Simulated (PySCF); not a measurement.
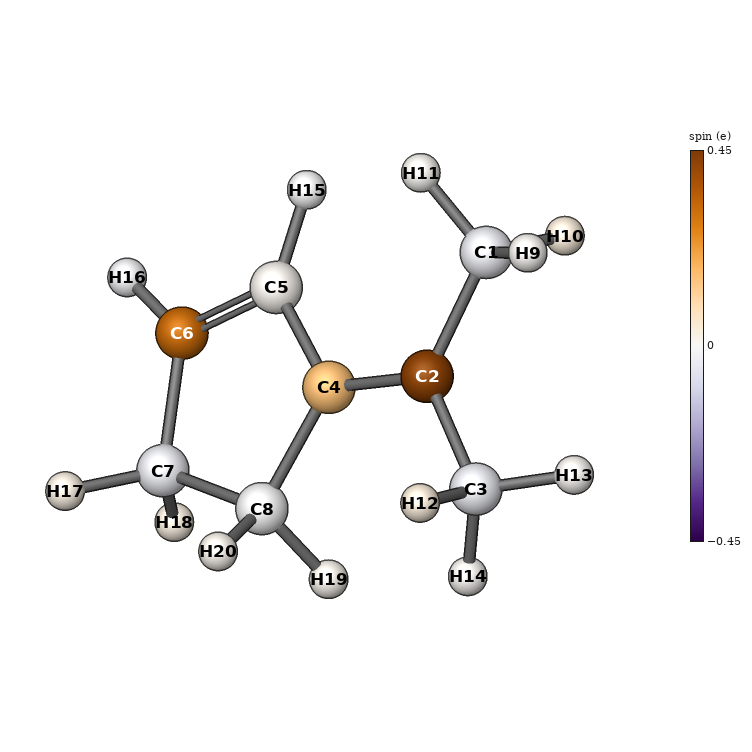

Atoms are coloured by their Mulliken spin populations. The species has charge +1 and is a spin doublet. The geometry was computed by an optimisation with GFN2-xTB. No frequency run is at hand to confirm it as a minimum. Properties computed with UKS B3LYP, pcH-1 on C H, non-relativistic (PySCF 2.14.0).

Give the Mulliken spin populations atom by atom.

| atom | value (e) |
| --- | --- |
| C1 | −0.03 |
| C2 | 0.43 |
| C3 | −0.03 |
| C4 | 0.16 |
| C5 | 0.01 |
| C6 | 0.32 |
| C7 | −0.03 |
| C8 | −0.01 |
| H9 | 0.01 |
| H10 | 0.04 |
| H11 | 0.01 |
| H12 | 0.04 |
| H13 | 0.01 |
| H14 | 0.01 |
| H15 | 0.00 |
| H16 | −0.01 |
| H17 | 0.03 |
| H18 | 0.03 |
| H19 | 0.01 |
| H20 | 0.01 |

Mulliken values depend strongly on the basis set.

The PySCF run behind this (20 atoms in its input) took 2.4 min of wall time on one thread of Intel Xeon at 2.7 GHz, with a peak memory of 0.98 GiB. The host was shared, so the time is rough.
